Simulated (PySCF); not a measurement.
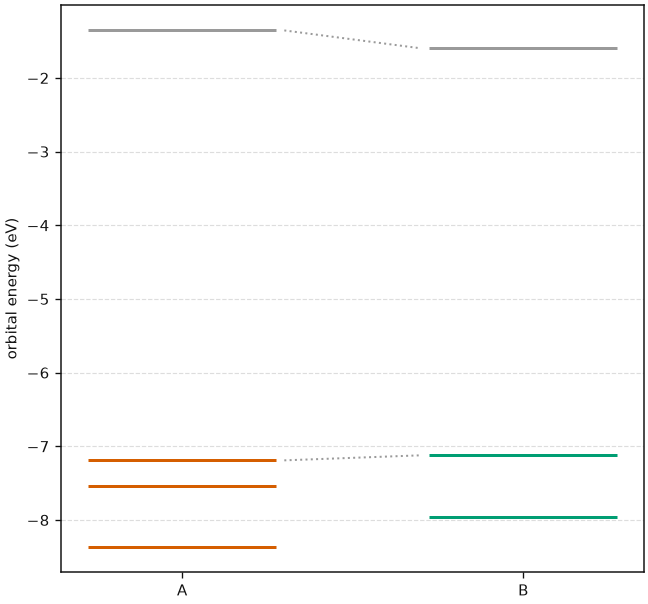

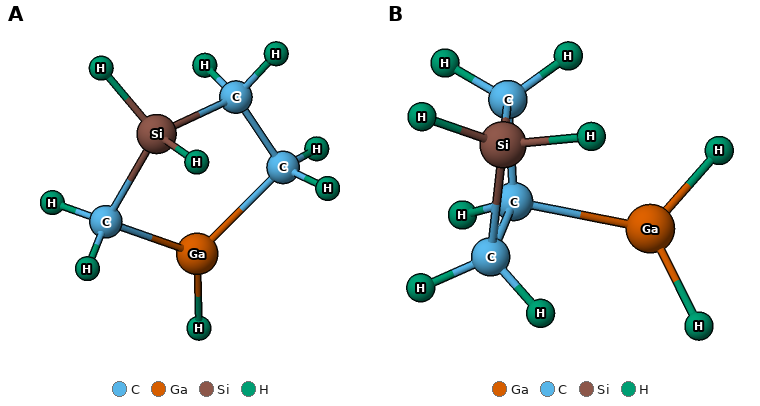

Related molecules: A is C₃H₉GaSi, SMILES C1[CH2][GaH][CH2][SiH2]1, singlet; B is C₃H₉GaSi, SMILES [GaH2][CH]1C[SiH2]C1, singlet. Frontier orbital energies, PBE0/def2-SVPD, PySCF, at a GFN2-xTB geometry (no frequency check); drawn are at most three filled levels and, in grey, the LUMO with any level within 0.03 eV of it; dotted lines join the HOMOs and the LUMOs.

**What does the change do to the frontier levels?**

From A to B the HOMO rises by 0.07 eV and the LUMO falls by 0.24 eV, so the separation goes from 5.84 to 5.52 eV.

Caveats, for all or some of the runs: one conformer of a flexible molecule; the tight-binding geometry is rougher than a DFT one and adds to the error.

Of two timed runs behind this (TDDFT PBE0/def2-SVPD; inputs of 14 atoms), the shorter took 30 s of wall time and the longer 32 s, on one thread of Arm Neoverse V2. The hosts were shared with other jobs, which can slow a run.
